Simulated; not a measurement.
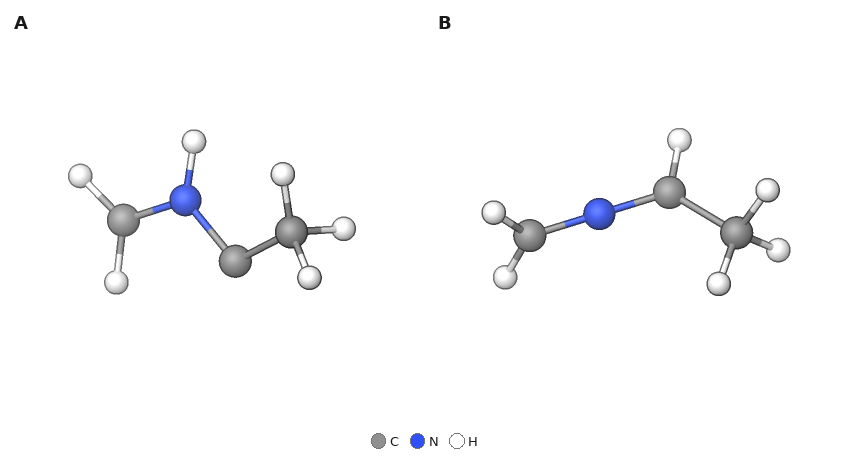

2 stationary structures of one formula. The species has charge +1 and is a spin singlet. Geometries: PBE0-D4/def2-TZVP. Electronic energies: RHF-CCSD(T) (frozen core)/def2-TZVPP, without zero-point energy. No frequency run is at hand to confirm each as a minimum. Each is one conformer, not always the lowest.

> Which is lowest in energy, and by how much?

B is lowest; A lies 65.5 kcal/mol above it.

Give E(B) − E(A) in kcal/mol at these levels too: B3LYP-D4/def2-TZVPP; PBE0-D4/def2-TZVPP; ωB97M-V/def2-TZVPP; RHF-CCSD(T) (frozen core)/def2-TZVPP; r2SCAN-D4/def2-TZVPP; PBE-D4/def2-TZVPP; PBE0-D4/def2-TZVP.

```json
{"level": "B3LYP-D4/def2-TZVPP", "E(B) − E(A) (kcal/mol)": "−67.6"}
{"level": "PBE0-D4/def2-TZVPP", "E(B) − E(A) (kcal/mol)": "−68.2"}
{"level": "ωB97M-V/def2-TZVPP", "E(B) − E(A) (kcal/mol)": "−63.8"}
{"level": "RHF-CCSD(T) (frozen core)/def2-TZVPP", "E(B) − E(A) (kcal/mol)": "−65.5"}
{"level": "r2SCAN-D4/def2-TZVPP", "E(B) − E(A) (kcal/mol)": "−69.2"}
{"level": "PBE-D4/def2-TZVPP", "E(B) − E(A) (kcal/mol)": "−69.8"}
{"level": "PBE0-D4/def2-TZVP", "E(B) − E(A) (kcal/mol)": "−68.5"}
```

Time and hardware: 14 timed runs behind this (inputs of 10 atoms) took 2.1 s to 1.7 min of wall time each (median 4.8 s), on 2 threads of Arm Neoverse V1. Among them: PBE-D4/def2-TZVPP (2 runs), 2.1 to 2.8 s each; CCSD(T)/def2-TZVPP (2 runs), 77 to 89 s each. Each time covers all that its run computed. The hosts were shared, so the times are rough. The program was a development build.
